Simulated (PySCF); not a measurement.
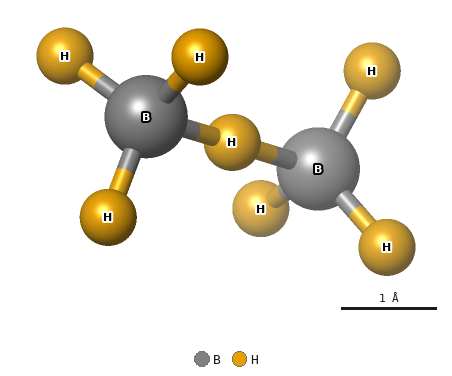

*The structure as given in the input (ball-and-stick view, seen at a tilt).*

Bond lengths as drawn: B–H 1.20 to 1.32 Å.

**Run report: B$_{2}$H$_{7}$ (charge −1), geometry relaxation**

The run: geometry relaxation of B$_{2}$H$_{7}$, charge −1. Method and program: PBE0-D3(BJ)/def2-TZVP geometry optimisation from the GFN2-xTB point and Hessian, gas phase (PySCF 2.14.0).

The run did not end well.

## Output
```
step      E/eV     max force
  0     -1465.11015   0.3948
  1     -1465.16122   0.0814
  2     -1465.16056   0.0427
  3     -1465.16189   0.0379
  4     -1465.15966   0.1385
  5     -1465.16206   0.0465
  6     -1465.16270   0.0545
  7     -1465.16420   0.0922
  8     -1465.16654   0.1188
  9     -1465.17000   0.1285
 10     -1465.17465   0.1350
 11     -1465.18038   0.1501
 12     -1465.18711   0.1636
 13     -1465.19469   0.1758
 14     -1465.20305   0.1841
 15     -1465.21113   0.1506
 16     -1465.22190   0.1910
 17     -1465.23250   0.2298
 18     -1465.24142   0.2596
 19     -1465.24599   0.2952
 20     -1465.25093   0.2561
 21     -1465.25273   0.2142
 22     -1465.24431   0.3171
 23     -1465.25529   0.0763
 24     -1465.25529   0.0593
```

## Trajectory as extended XYZ (Å, eV, eV/Å), 25 frames, from step=0 to step=24
```
9
Properties=species:S:1:pos:R:3:forces:R:3 step=0 energy=-1465.11015
B     0.9998    0.4329   -0.7487    0.1260   0.0510  -0.0920
H    -0.0011    0.0042   -0.0045   -0.0050   0.0040  -0.0010
B    -0.9969   -0.4312    0.7430   -0.1200  -0.0580   0.0950
H     0.6958    1.5360   -1.1114   -0.2750   0.2830   0.0110
H     1.9680    0.4306   -0.0392    0.1380  -0.0730   0.3600
H     1.0934   -0.3429   -1.6598   -0.1420  -0.3290  -0.1650
H    -1.9051   -0.6558   -0.0091   -0.1200   0.0060  -0.3760
H    -1.2457    0.4535    1.5151    0.0970   0.3630   0.1210
H    -0.5945   -1.4213    1.2893    0.3010  -0.2470   0.0470
9
Properties=species:S:1:pos:R:3:forces:R:3 step=1 energy=-1465.16122
B     0.9928    0.4298   -0.7434    0.0620   0.0230  -0.0440
H    -0.0021    0.0053   -0.0049   -0.0020   0.0050  -0.0030
B    -0.9896   -0.4286    0.7379   -0.0610  -0.0280   0.0460
H     0.6077    1.5109   -1.1494    0.0080  -0.0580   0.0270
H     1.9274    0.4848    0.0344   -0.0560  -0.0050  -0.0310
H     1.0994   -0.4251   -1.6032   -0.0140   0.0380   0.0500
H    -1.9048   -0.5665   -0.0529    0.0550   0.0120   0.0320
H    -1.1524    0.4636    1.5498    0.0190  -0.0410  -0.0470
H    -0.5647   -1.4683    1.2066   -0.0120   0.0540  -0.0310
9
Properties=species:S:1:pos:R:3:forces:R:3 step=2 energy=-1465.16056
B     0.9937    0.4300   -0.7442   -0.0270  -0.0160   0.0250
H    -0.0040    0.0076   -0.0061   -0.0040   0.0050  -0.0030
B    -0.9906   -0.4289    0.7387    0.0340   0.0090  -0.0210
H     0.6419    1.5402   -1.0812   -0.0110   0.0380  -0.0160
H     1.9387    0.4058    0.0147    0.0340   0.0040   0.0230
H     1.0439   -0.3813   -1.6434    0.0070  -0.0270  -0.0310
H    -1.8747   -0.6421   -0.0629   -0.0340  -0.0050  -0.0250
H    -1.2024    0.4951    1.4942   -0.0080   0.0290   0.0300
H    -0.5330   -1.4204    1.2652    0.0100  -0.0360   0.0170
9
Properties=species:S:1:pos:R:3:forces:R:3 step=3 energy=-1465.16189
B     0.9942    0.4303   -0.7444   -0.0220  -0.0190   0.0220
H    -0.0066    0.0112   -0.0077   -0.0070   0.0070  -0.0030
B    -0.9911   -0.4292    0.7389    0.0340   0.0050  -0.0160
H     0.6091    1.5081   -1.1485    0.0030   0.0090  -0.0080
H     1.9208    0.4815    0.0380    0.0100   0.0050  -0.0010
H     1.0958   -0.4266   -1.5982    0.0060  -0.0010  -0.0060
H    -1.9014   -0.5664   -0.0521   -0.0130  -0.0020  -0.0010
H    -1.1497    0.4619    1.5478   -0.0050   0.0020   0.0080
H    -0.5577   -1.4647    1.2009   -0.0060  -0.0060   0.0050
9
Properties=species:S:1:pos:R:3:forces:R:3 step=4 energy=-1465.15966
B     0.9931    0.4297   -0.7432    0.0660   0.0090  -0.0410
H    -0.0140    0.0207   -0.0119   -0.0110   0.0160  -0.0080
B    -0.9896   -0.4290    0.7378   -0.0470  -0.0350   0.0540
H     0.5824    1.4762   -1.2183    0.0500  -0.1090   0.0490
H     1.9011    0.5553    0.0621   -0.0910  -0.0100  -0.0930
H     1.1477   -0.4720   -1.5512   -0.0150   0.1050   0.0890
H    -1.9295   -0.4932   -0.0377    0.0920   0.0020   0.0860
H    -1.0984    0.4258    1.6026    0.0080  -0.0960  -0.0960
H    -0.5792   -1.5075    1.1347   -0.0530   0.1180  -0.0400
9
Properties=species:S:1:pos:R:3:forces:R:3 step=5 energy=-1465.16206
B     0.9924    0.4293   -0.7427    0.0400   0.0030  -0.0200
H    -0.0137    0.0200   -0.0118   -0.0100   0.0160  -0.0090
B    -0.9888   -0.4286    0.7374   -0.0270  -0.0230   0.0300
H     0.6168    1.5083   -1.1560   -0.0070  -0.0100   0.0080
H     1.9191    0.4823    0.0405   -0.0130  -0.0010  -0.0010
H     1.0989   -0.4293   -1.5954   -0.0080   0.0030   0.0130
H    -1.9063   -0.5672   -0.0467    0.0130   0.0050   0.0000
H    -1.1506    0.4570    1.5533    0.0100  -0.0030  -0.0110
H    -0.5542   -1.4658    1.1962    0.0020   0.0100  -0.0100
9
Properties=species:S:1:pos:R:3:forces:R:3 step=6 energy=-1465.16270
B     0.9924    0.4290   -0.7425    0.0480  -0.0070  -0.0190
H    -0.0271    0.0371   -0.0199   -0.0210   0.0290  -0.0140
B    -0.9884   -0.4288    0.7374   -0.0170  -0.0340   0.0390
H     0.6218    1.5016   -1.1783   -0.0040  -0.0180   0.0130
H     1.9093    0.4948    0.0518   -0.0200  -0.0010  -0.0090
H     1.1100   -0.4435   -1.5803   -0.0110   0.0130   0.0220
H    -1.9162   -0.5543   -0.0375    0.0180   0.0040   0.0030
H    -1.1401    0.4438    1.5700    0.0120  -0.0110  -0.0210
H    -0.5481   -1.4737    1.1740   -0.0050   0.0230  -0.0150
9
Properties=species:S:1:pos:R:3:forces:R:3 step=7 energy=-1465.16420
B     0.9913    0.4279   -0.7411    0.0770  -0.0120  -0.0300
H    -0.0503    0.0665   -0.0338   -0.0370   0.0520  -0.0260
B    -0.9865   -0.4287    0.7365   -0.0230  -0.0590   0.0670
H     0.6376    1.4971   -1.2038   -0.0010  -0.0440   0.0310
H     1.8965    0.5011    0.0670   -0.0390  -0.0010  -0.0220
H     1.1187   -0.4593   -1.5637   -0.0220   0.0310   0.0440
H    -1.9288   -0.5480   -0.0237    0.0370   0.0050   0.0110
H    -1.1328    0.4280    1.5886    0.0230  -0.0250  -0.0460
H    -0.5321   -1.4787    1.1489   -0.0150   0.0520  -0.0280
9
Properties=species:S:1:pos:R:3:forces:R:3 step=8 energy=-1465.16654
B     0.9897    0.4265   -0.7394    0.0960  -0.0150  -0.0360
H    -0.0736    0.0957   -0.0480   -0.0520   0.0710  -0.0360
B    -0.9840   -0.4284    0.7352   -0.0220  -0.0790   0.0860
H     0.6562    1.4959   -1.2212    0.0020  -0.0700   0.0480
H     1.8854    0.4990    0.0804   -0.0560   0.0000  -0.0330
H     1.1208   -0.4708   -1.5518   -0.0320   0.0450   0.0610
H    -1.9381   -0.5498   -0.0117    0.0550   0.0050   0.0170
H    -1.1301    0.4167    1.6007    0.0330  -0.0360  -0.0660
H    -0.5128   -1.4788    1.1305   -0.0250   0.0780  -0.0410
9
Properties=species:S:1:pos:R:3:forces:R:3 step=9 energy=-1465.17000
B     0.9877    0.4244   -0.7369    0.1000  -0.0150  -0.0350
H    -0.0970    0.1248   -0.0625   -0.0610   0.0830  -0.0430
B    -0.9805   -0.4282    0.7335   -0.0170  -0.0870   0.0930
H     0.6732    1.4944   -1.2348    0.0080  -0.0930   0.0620
H     1.8743    0.4953    0.0937   -0.0700   0.0010  -0.0430
H     1.1206   -0.4814   -1.5403   -0.0380   0.0560   0.0720
H    -1.9453   -0.5528   -0.0012    0.0720   0.0030   0.0260
H    -1.1263    0.4072    1.6099    0.0390  -0.0470  -0.0810
H    -0.4931   -1.4777    1.1134   -0.0330   0.0990  -0.0510
9
Properties=species:S:1:pos:R:3:forces:R:3 step=10 energy=-1465.17465
B     0.9849    0.4217   -0.7335    0.0950  -0.0150  -0.0280
H    -0.1206    0.1535   -0.0773   -0.0670   0.0890  -0.0470
B    -0.9760   -0.4278    0.7311   -0.0090  -0.0880   0.0900
H     0.6892    1.4928   -1.2445    0.0150  -0.1110   0.0720
H     1.8629    0.4894    0.1069   -0.0810   0.0010  -0.0510
H     1.1177   -0.4910   -1.5296   -0.0420   0.0630   0.0790
H    -1.9501   -0.5576    0.0079    0.0860   0.0010   0.0350
H    -1.1221    0.3997    1.6161    0.0420  -0.0560  -0.0900
H    -0.4724   -1.4747    1.0979   -0.0390   0.1150  -0.0590
9
Properties=species:S:1:pos:R:3:forces:R:3 step=11 energy=-1465.18038
B     0.9812    0.4185   -0.7294    0.0830  -0.0140  -0.0190
H    -0.1441    0.1821   -0.0924   -0.0690   0.0910  -0.0490
B    -0.9703   -0.4268    0.7280    0.0020  -0.0840   0.0820
H     0.7045    1.4910   -1.2513    0.0220  -0.1260   0.0780
H     1.8510    0.4817    0.1202   -0.0900   0.0020  -0.0580
H     1.1126   -0.5000   -1.5194   -0.0440   0.0690   0.0820
H    -1.9529   -0.5637    0.0159    0.0960  -0.0010   0.0430
H    -1.1175    0.3937    1.6201    0.0440  -0.0630  -0.0950
H    -0.4508   -1.4703    1.0831   -0.0440   0.1280  -0.0650
9
Properties=species:S:1:pos:R:3:forces:R:3 step=12 energy=-1465.18711
B     0.9764    0.4146   -0.7244    0.0670  -0.0120  -0.0070
H    -0.1678    0.2104   -0.1078   -0.0680   0.0890  -0.0490
B    -0.9636   -0.4254    0.7241    0.0150  -0.0780   0.0710
H     0.7193    1.4892   -1.2552    0.0290  -0.1380   0.0830
H     1.8383    0.4719    0.1338   -0.0970   0.0020  -0.0640
H     1.1052   -0.5084   -1.5096   -0.0440   0.0720   0.0830
H    -1.9538   -0.5713    0.0229    0.1040  -0.0040   0.0500
H    -1.1126    0.3891    1.6221    0.0440  -0.0690  -0.0960
H    -0.4278   -1.4642    1.0691   -0.0490   0.1390  -0.0700
9
Properties=species:S:1:pos:R:3:forces:R:3 step=13 energy=-1465.19469
B     0.9704    0.4102   -0.7187    0.0480  -0.0100   0.0050
H    -0.1916    0.2386   -0.1234   -0.0640   0.0830  -0.0470
B    -0.9557   -0.4233    0.7194    0.0270  -0.0710   0.0570
H     0.7339    1.4873   -1.2567    0.0360  -0.1490   0.0860
H     1.8247    0.4601    0.1476   -0.1030   0.0040  -0.0690
H     1.0956   -0.5162   -1.5002   -0.0440   0.0740   0.0830
H    -1.9528   -0.5802    0.0290    0.1110  -0.0060   0.0560
H    -1.1076    0.3858    1.6223    0.0430  -0.0730  -0.0950
H    -0.4034   -1.4564    1.0555   -0.0550   0.1480  -0.0750
9
Properties=species:S:1:pos:R:3:forces:R:3 step=14 energy=-1465.20305
B     0.9631    0.4052   -0.7122    0.0290  -0.0060   0.0170
H    -0.2153    0.2667   -0.1391   -0.0580   0.0750  -0.0440
B    -0.9467   -0.4204    0.7140    0.0380  -0.0630   0.0410
H     0.7487    1.4857   -1.2553    0.0410  -0.1570   0.0870
H     1.8102    0.4455    0.1617   -0.1070   0.0060  -0.0730
H     1.0833   -0.5233   -1.4917   -0.0410   0.0750   0.0790
H    -1.9498   -0.5912    0.0341    0.1160  -0.0070   0.0610
H    -1.1030    0.3841    1.6204    0.0410  -0.0750  -0.0920
H    -0.3770   -1.4463    1.0429   -0.0600   0.1540  -0.0780
9
Properties=species:S:1:pos:R:3:forces:R:3 step=15 energy=-1465.21113
B     0.9555    0.3947   -0.6996   -0.1050  -0.0370   0.0780
H    -0.2322    0.2870   -0.1505   -0.0320   0.0380  -0.0220
B    -0.9305   -0.4202    0.7068    0.0150   0.0960  -0.1150
H     0.7403    1.4776   -1.2170    0.0630   0.0120  -0.0480
H     1.8045    0.4254    0.1645   -0.0310  -0.0250   0.0180
H     1.0499   -0.5208   -1.4878    0.0240  -0.0150  -0.0150
H    -1.9227   -0.6080    0.0208    0.0270  -0.0160   0.0600
H    -1.0897    0.3992    1.5899   -0.0320  -0.0210   0.0570
H    -0.3617   -1.4288    1.0478    0.0710  -0.0320  -0.0140
9
Properties=species:S:1:pos:R:3:forces:R:3 step=16 energy=-1465.22190
B     0.9479    0.3887   -0.6915   -0.1810   0.0020   0.0610
H    -0.2636    0.3300   -0.1678    0.0200  -0.0200   0.0130
B    -0.9208   -0.4171    0.7012    0.0630   0.1240  -0.1280
H     0.7532    1.4634   -1.2433    0.0790  -0.0460  -0.0100
H     1.7827    0.4358    0.1857   -0.0380  -0.0190   0.0130
H     1.0557   -0.5437   -1.4607   -0.0020   0.0090   0.0220
H    -1.9261   -0.5961    0.0315    0.0190  -0.0310   0.0610
H    -1.0754    0.3778    1.6114   -0.0030  -0.0500   0.0040
H    -0.3400   -1.4329    1.0084    0.0420   0.0300  -0.0370
9
Properties=species:S:1:pos:R:3:forces:R:3 step=17 energy=-1465.23250
B     0.9353    0.3826   -0.6811   -0.2170   0.0370   0.0660
H    -0.2943    0.3740   -0.1840    0.0550  -0.0630   0.0350
B    -0.9082   -0.4112    0.6912    0.1070   0.0870  -0.1540
H     0.7735    1.4556   -1.2556    0.0840  -0.1030   0.0250
H     1.7590    0.4276    0.2083   -0.0550  -0.0080  -0.0120
H     1.0402   -0.5629   -1.4350   -0.0030   0.0270   0.0200
H    -1.9252   -0.6013    0.0396    0.0430  -0.0340   0.0660
H    -1.0647    0.3655    1.6168    0.0050  -0.0500   0.0070
H    -0.3020   -1.4238    0.9746   -0.0180   0.1060  -0.0520
9
Properties=species:S:1:pos:R:3:forces:R:3 step=18 energy=-1465.24142
B     0.9199    0.3755   -0.6717   -0.2330   0.0720   0.0890
H    -0.3204    0.4155   -0.1957    0.0810  -0.0940   0.0520
B    -0.8935   -0.4033    0.6803    0.1190   0.0710  -0.1760
H     0.8009    1.4564   -1.2468    0.0710  -0.1370   0.0380
H     1.7391    0.3936    0.2233   -0.0590   0.0060  -0.0250
H     1.0036   -0.5710   -1.4247    0.0120   0.0180  -0.0150
H    -1.9114   -0.6296    0.0403    0.0580  -0.0220   0.0600
H    -1.0698    0.3658    1.6079    0.0010  -0.0360   0.0290
H    -0.2546   -1.3969    0.9618   -0.0490   0.1220  -0.0510
9
Properties=species:S:1:pos:R:3:forces:R:3 step=19 energy=-1465.24599
B     0.9027    0.3710   -0.6648   -0.0940   0.1230   0.0550
H    -0.3313    0.4574   -0.1872    0.0360  -0.0480   0.0320
B    -0.8847   -0.3909    0.6688    0.2090  -0.1080  -0.0200
H     0.8236    1.4436   -1.2737    0.0230  -0.2140   0.1160
H     1.7161    0.3909    0.2376   -0.0580   0.0300  -0.0650
H     0.9860   -0.5930   -1.3966   -0.0210   0.0380  -0.0050
H    -1.9030   -0.6310    0.0408    0.0170  -0.0190   0.0000
H    -1.0782    0.3411    1.6278    0.0530  -0.0390  -0.0620
H    -0.2178   -1.3829    0.9220   -0.1670   0.2380  -0.0510
9
Properties=species:S:1:pos:R:3:forces:R:3 step=20 energy=-1465.25093
B     0.8839    0.3588   -0.6506   -0.1370   0.0720   0.2040
H    -0.3634    0.4853   -0.2155    0.0900  -0.1300   0.0510
B    -0.8617   -0.3844    0.6519    0.0720   0.0670  -0.0980
H     0.8290    1.4328   -1.2418    0.0510  -0.0570   0.0090
H     1.6830    0.3563    0.2667   -0.0570   0.0420  -0.1200
H     0.9578   -0.5935   -1.3925    0.0200  -0.0200  -0.0600
H    -1.8884   -0.6521    0.0413    0.0630  -0.0090   0.0480
H    -1.0496    0.3534    1.6052   -0.0060  -0.0300  -0.0060
H    -0.1771   -1.3507    0.9101   -0.0960   0.0650  -0.0270
9
Properties=species:S:1:pos:R:3:forces:R:3 step=21 energy=-1465.25273
B     0.8870    0.3636   -0.6421   -0.1240  -0.0920   0.0010
H    -0.3458    0.4780   -0.1957    0.0320  -0.0620   0.0210
B    -0.8623   -0.3913    0.6481   -0.0100   0.2130  -0.0200
H     0.7940    1.4029   -1.2813    0.0500   0.0140  -0.0190
H     1.6856    0.4347    0.2647    0.0260   0.0020  -0.0050
H     0.9921   -0.6192   -1.3498    0.0130   0.0840   0.0310
H    -1.8971   -0.5946    0.0341   -0.0230  -0.0270   0.0310
H    -1.0119    0.3206    1.6297   -0.0250  -0.0440  -0.0450
H    -0.2279   -1.3888    0.8672    0.0610  -0.0870   0.0060
9
Properties=species:S:1:pos:R:3:forces:R:3 step=22 energy=-1465.24431
B     0.8796    0.3629   -0.6449    0.1740   0.0010  -0.2040
H    -0.3223    0.4429   -0.1802   -0.1890   0.2370  -0.0930
B    -0.8698   -0.3797    0.6543   -0.0280  -0.2790   0.0010
H     0.8305    1.4374   -1.2294   -0.0730   0.0090   0.0070
H     1.7089    0.3649    0.2271    0.0770  -0.0280   0.1570
H     0.9487   -0.5711   -1.4096    0.0130  -0.0720  -0.0380
H    -1.8817   -0.6663    0.0339    0.0320   0.0660  -0.0290
H    -1.0721    0.3615    1.5874   -0.0440   0.1200   0.1600
H    -0.2082   -1.3464    0.9362    0.0390  -0.0550   0.0380
9
Properties=species:S:1:pos:R:3:forces:R:3 step=23 energy=-1465.25529
B     0.8802    0.3586   -0.6437   -0.0010   0.0630   0.0430
H    -0.3504    0.4760   -0.2004   -0.0030   0.0030  -0.0140
B    -0.8622   -0.3826    0.6494    0.0100  -0.0340  -0.0160
H     0.8187    1.4137   -1.2631   -0.0060   0.0050   0.0080
H     1.6864    0.3990    0.2594   -0.0030  -0.0040  -0.0020
H     0.9783   -0.5993   -1.3747   -0.0070  -0.0580  -0.0290
H    -1.8943   -0.6260    0.0433    0.0160   0.0030  -0.0010
H    -1.0378    0.3347    1.6179    0.0070   0.0150   0.0080
H    -0.2054   -1.3682    0.8868   -0.0130   0.0070   0.0030
9
Properties=species:S:1:pos:R:3:forces:R:3 step=24 energy=-1465.25529
B     0.8776    0.3602   -0.6430   -0.0230  -0.0310  -0.0450
H    -0.3500    0.4819   -0.1976   -0.0070   0.0050   0.0050
B    -0.8591   -0.3822    0.6496    0.0180   0.0090  -0.0200
H     0.8269    1.4244   -1.2487   -0.0100  -0.0180   0.0010
H     1.6902    0.3771    0.2518    0.0250   0.0040   0.0380
H     0.9540   -0.5980   -1.3831    0.0110   0.0290  -0.0020
H    -1.8788   -0.6454    0.0348   -0.0220   0.0050  -0.0140
H    -1.0526    0.3442    1.6073   -0.0060   0.0110   0.0270
H    -0.1947   -1.3563    0.9039    0.0130  -0.0130   0.0100
```

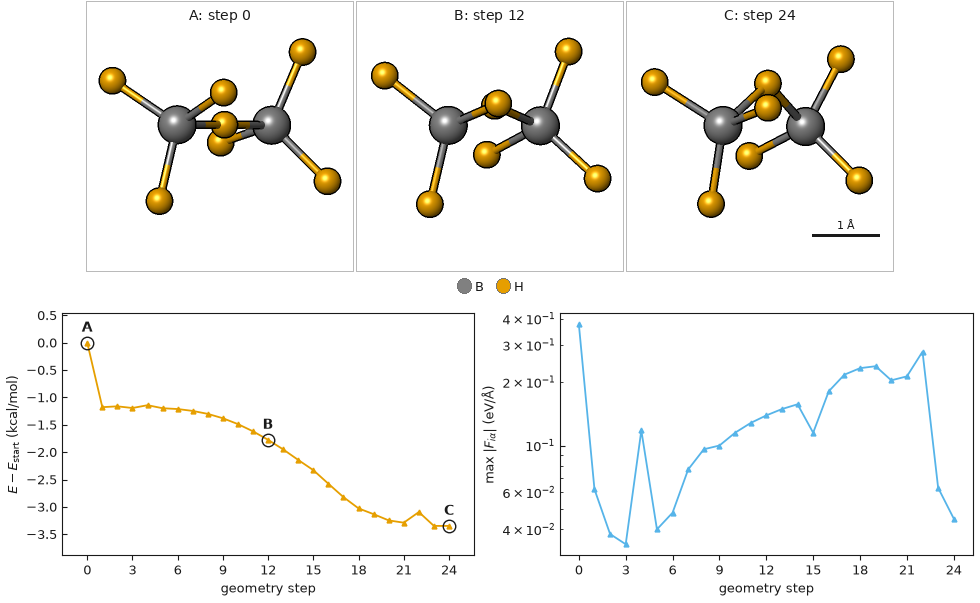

*Frames of the relaxation (ball-and-stick view, seen at a tilt) above the curves, on which the letters mark them (steps are counted from 0).*

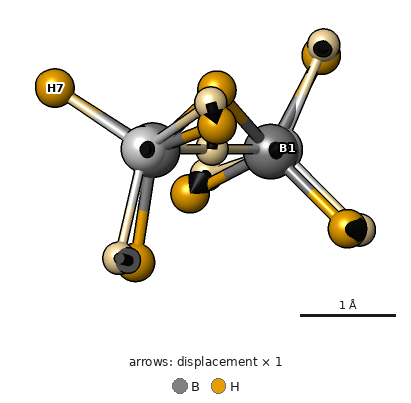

*Start (faint) and end (solid) with the displacements as black arrows, at true length (ball-and-stick view, seen at a tilt). The two geometries are laid on each other by the best rigid fit.*

The relaxation stopped without meeting its thresholds, so the last structure isn't shown to be converged. H2 moves most after the best rigid fit: 0.62 Å. Largest moves by element: H 0.62 Å, B 0.18 Å. Among the contacts that change: B1–H4 1.200 → 1.226 Å, B3–H7 1.200 → 1.219 Å, B1–H5 1.200 → 1.209 Å, B1–H2 1.319 → 1.312 Å. Among the angles that change: B1–H2–B3 179.6° → 121.4°, H2–B1–H4 106.1° → 92.8°, H2–B3–H9 106.1° → 117.0°. The energy falls by 3.35 kcal/mol in 24 geometry steps. Largest force component: 0.38 eV/Å at the start, 0.045 eV/Å at the end. (Atoms are counted from 1 in the order of the input.)

The run was set up as follows.

## Input file
```
{"job": {"xc": "PBE0", "basis": "def2-TZVP", "kind": "refine"}, "charge": -1, "multiplicity": 1}
B      0.999796     0.432910    -0.748707
H     -0.001129     0.004210    -0.004471
B     -0.996929    -0.431236     0.743009
H      0.695806     1.536012    -1.111413
H      1.967969     0.430617    -0.039151
H      1.093392    -0.342875    -1.659829
H     -1.905092    -0.655835    -0.009095
H     -1.245701     0.453523     1.515141
H     -0.594541    -1.421333     1.289346
```

The first line tells a small driver script what to run in PySCF; the rest is the geometry in Å.

Launched with:
```bash
OMP_NUM_THREADS=1 python <driver script> task.json out
```

## What the run reported

| quantity | value |
| --- | --- |
| outcome | not converged |
| total energy | −53.847139 hartree |
| hardware | 1 CPU thread, shared host |
| wall time | 65 s |
| peak memory | 0.46 GiB |

## What went wrong

The run did not converge. At least one of its steps failed, so the values that rest on that step are not results.

Hardware used: one thread of Arm Neoverse V1. The machine was shared with other jobs.
